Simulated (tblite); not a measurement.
```xyz
16
charge 0, multiplicity 1
C    -1.2627   -1.4518   -0.3774
Si   -0.0271   -0.0754    0.0864
C     1.4525   -0.7638    1.0723
C     0.5277    0.9367   -1.4345
P    -1.1649    1.3209    1.5556
F    -2.1129    1.9946    0.4035
F    -0.0528    2.5210    1.4989
H    -2.1392   -1.0440   -0.8723
H    -1.6030   -1.9888    0.5034
H    -0.8087   -2.1734   -1.0490
H     2.0340   -1.4551    0.4712
H     2.1157    0.0328    1.3958
H     1.1218   -1.2959    1.9595
H     1.0663    0.3254   -2.1529
H     1.1769    1.7545   -1.1336
H    -0.3314    1.3712   -1.9386
```

What structure does this define?

It has 16 atoms: 3 carbon, 9 hydrogen, 2 fluorine, 1 phosphorus and 1 silicon (C3H9F2PSi). SMILES: `C[Si](C)(C)P(F)F`. It has no ring. The point group is Cs. Coordination: 3 C tetrahedral; 1 Si tetrahedral; 1 P trigonal pyramidal.

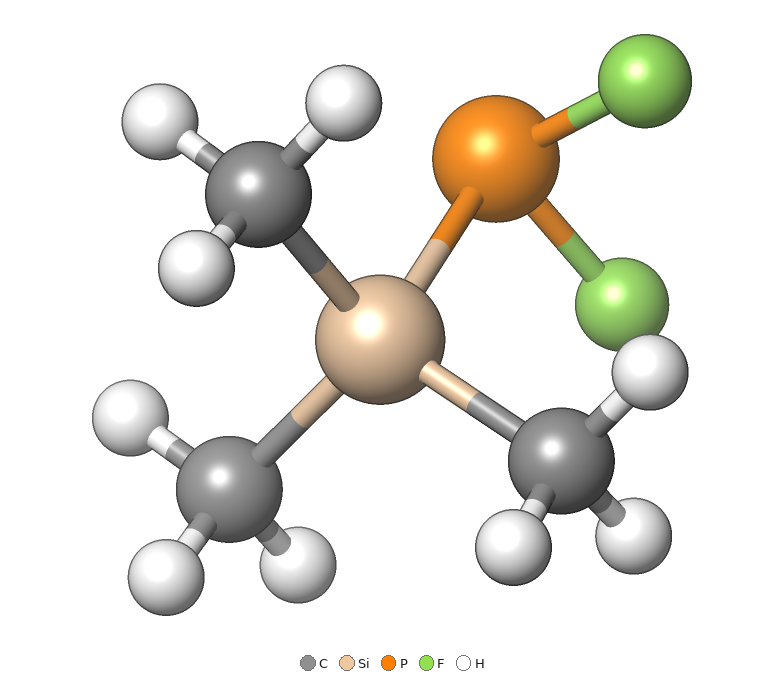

(Drawn from a calculation with tblite.)

Run time: the GFN2-xTB harmonic vibrations run behind this (16 atoms in its input) needed 1.4 s on one thread of AMD EPYC 7R43, with a peak memory of 0.18 GiB. The host was shared with other jobs.
